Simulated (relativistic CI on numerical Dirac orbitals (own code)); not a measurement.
```
atom Pa  Z=91  charge=5  electrons=86
nucleus A=231  rms_radius_fm=5.6995
hamiltonian dirac-coulomb  breit=on  qed=on  c_scale=1
orbitals kli  potential=per-configuration
slater_scale 0.7
correlation none
mixing on
configurations
  [Xe] 4f14 5d10 6s2 6p6
  [Ar] 3d9 4s2 4p6 4d10 4f14 5s2 5p6 5d10 5f 6s2 6p6
end
absorption M4,5 T=80 lorentz=3 gauss=0.5
crystal_field Oh B40=8080 B60=3550
```

Multiplet model: relativistic Dirac–Coulomb–Breit theory, one configuration a step, Slater integrals scaled by 0.7, 80 K, Voigt broadening (Lorentzian 3 eV, Gaussian 0.5 eV full widths), computed with a radial Dirac CI code.

The M₄,₅ X-ray absorption spectrum that results, with the strongest transitions as sticks:

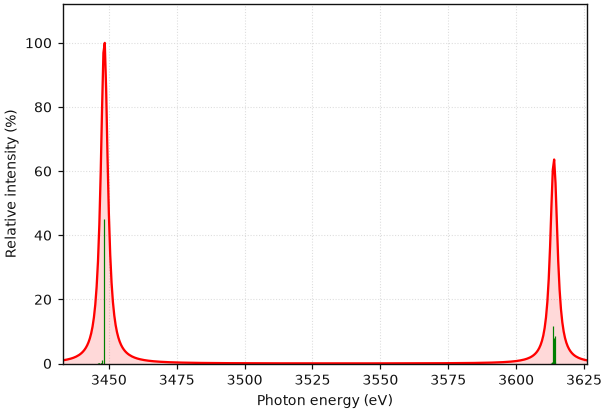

The main maxima lie at 3448.3 eV (100) and 3613.9 eV (64), heights in % of the largest; the centroid is at 3512.8 eV. The lower edge holds 0.61 of the intensity (branching ratio, edges parted at 3531 eV), and the core spin-orbit splitting of the orbitals is 172 eV. The ground state has S = 0.00.

Caveat: free-ion energies, so absolute edge positions are off by a few eV from solids.
